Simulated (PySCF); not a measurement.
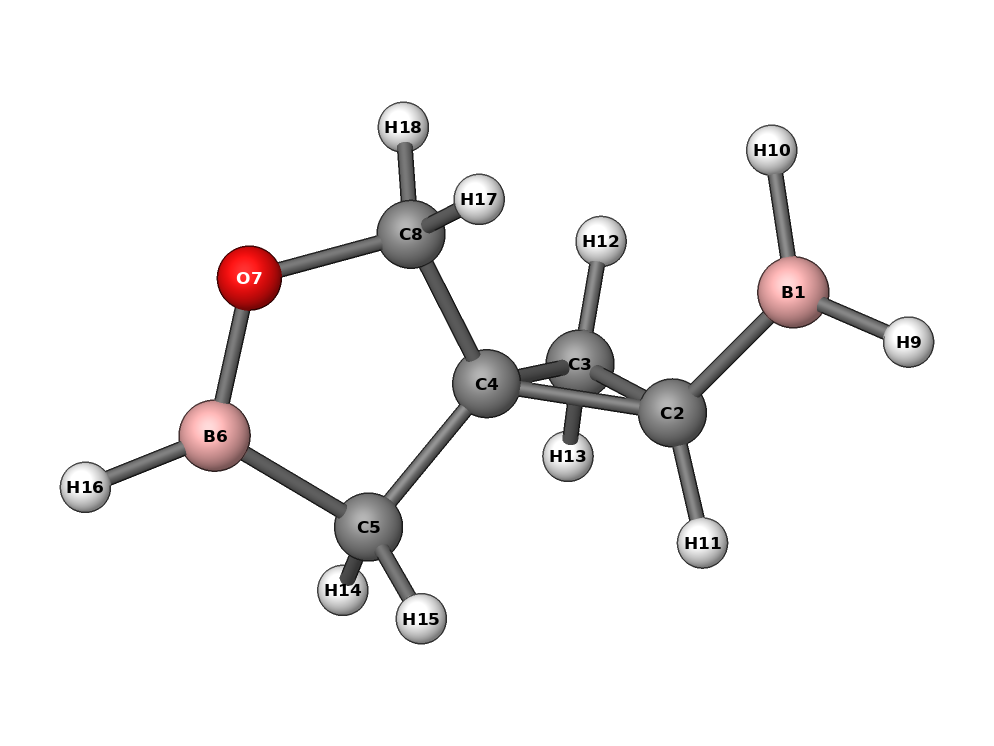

The questions are on isotropic NMR shieldings of the B atoms. The geometry was computed by an optimisation with GFN2-xTB. No frequency run is at hand to confirm it as a minimum. Level of theory: GIAO PBE0/pcSseg-1 NMR shielding, non-relativistic, gas phase (PySCF 2.14.0).

Give the isotropic NMR shieldings of the B atoms atom by atom.

| atom | σ (ppm) |
| --- | --- |
| B1 | 15.1 |
| B6 | 50.7 |

The geometry is semi-empirical. Around B such bond lengths and angles can be off by a tenth of an ångström or more and by several degrees, and values that hang on the shape move with them.

Time and hardware: the PBE0/pcSseg-1 NMR shielding run behind this (18 atoms in its input) took 50 s on one thread of Arm Neoverse N1, with a peak memory of 0.84 GiB. The host was shared with other jobs, which can slow a run.
